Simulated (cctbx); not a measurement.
# Structure factors of HgF₂: free atoms against the crystal

HgF₂ in the cubic space group Fm3̄m, a = 5.639 Å. Static structure factors of the conventional cell, from a PBE density from GPAW (a 550 eV cutoff and 6 × 6 × 6 k-points), are set against those of free spherical atoms at the same places. The cell and the atoms were relaxed with PBE first. The right panel gives the relative changes of the structure factors for X-rays and for electrons, without the weakest reflections.

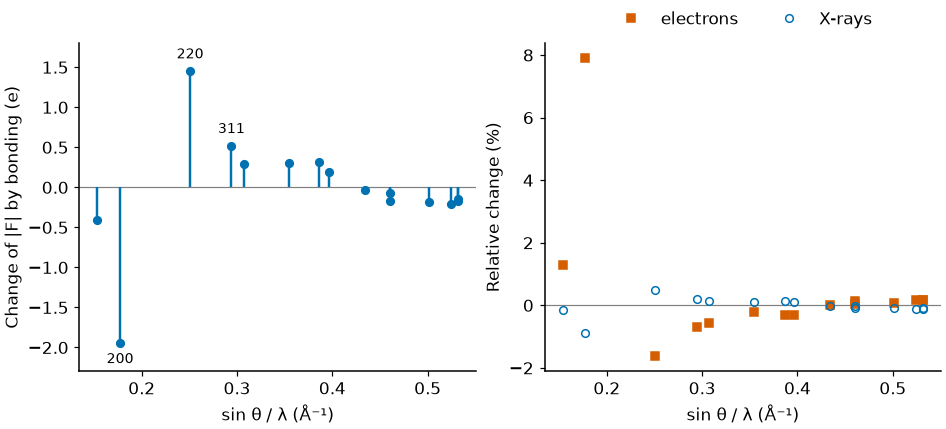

Among the reflections shown the largest change is on 200: |F| goes from 223.25 to 221.30 e, a change of −0.9 %. Past 0.35 Å⁻¹ no reflection shown changes by more than 0.32 e. Bonding rearranges the outer electrons, which are spread out and therefore scatter to small angles alone. Electrons feel the nuclei and the electrons together, and at low angles the two nearly cancel, so the same change of density weighs more: for electrons the structure factor of 200 changes by 7.9 %, for X-rays by −0.9 %.

Whether HgF₂ takes this structure at room conditions isn't tested here.

Unless a measurement is named, the values are calculated.

Measured cost of this study's runs, whether or not they are used above (HgF2), all on 1 thread of Intel Xeon at 2.80GHz (Skylake/Cascade Lake), shared host:

| program | run | level | atoms | k-mesh | cutoff | wall time |
| --- | --- | --- | --- | --- | --- | --- |
| GPAW | SCF and density | PBE | 3 | 6×6×6 | 550 eV | 32 s |
| cctbx | structure factors | – | – | – | – | 0.85 s |

Each time is that of one step. Some steps read the files of earlier runs, which need not all be listed here.
